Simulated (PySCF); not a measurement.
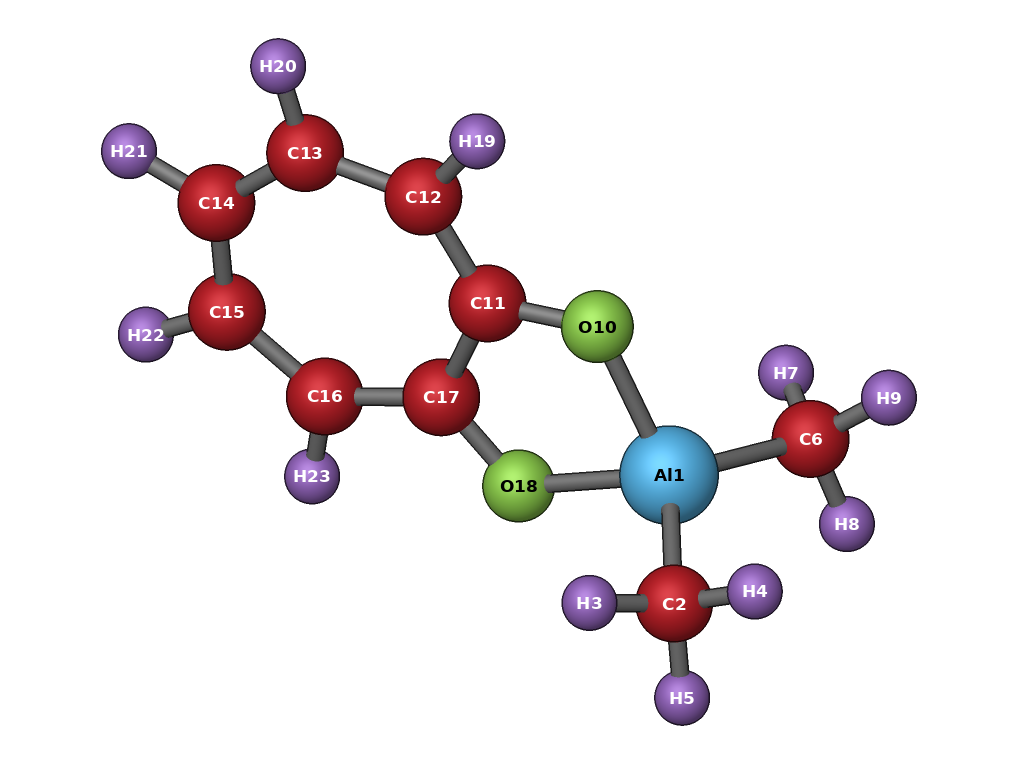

The computed structure is the end point of a PBE0-D3(BJ)/def2-SVP optimisation. No frequency run is at hand to confirm it as a minimum. Properties computed with GIAO B3LYP/pcSseg-1 (pcSseg-2 on Al) NMR shielding, non-relativistic, gas phase (PySCF 2.14.0). Principal shieldings σ11 ≤ σ22 ≤ σ33, span Ω = σ33 − σ11, skew κ = 3(σiso − σ22)/Ω.

Give the shielding tensors of the Al atoms.

```csv
atom,σ11,σ22,σ33,σiso,Ω,κ
Al1,321.9,339.0,492.5,384.5,170.6,0.80
```

Shieldings and span in ppm.

Time and hardware: the B3LYP/pcSseg-1 Al:pcSseg-2 NMR shielding run behind this (23 atoms in its input) needed 49 s of wall time on 2 threads of Intel Xeon Platinum 8488C, with a peak memory of 2.2 GiB. The host was shared with other jobs.
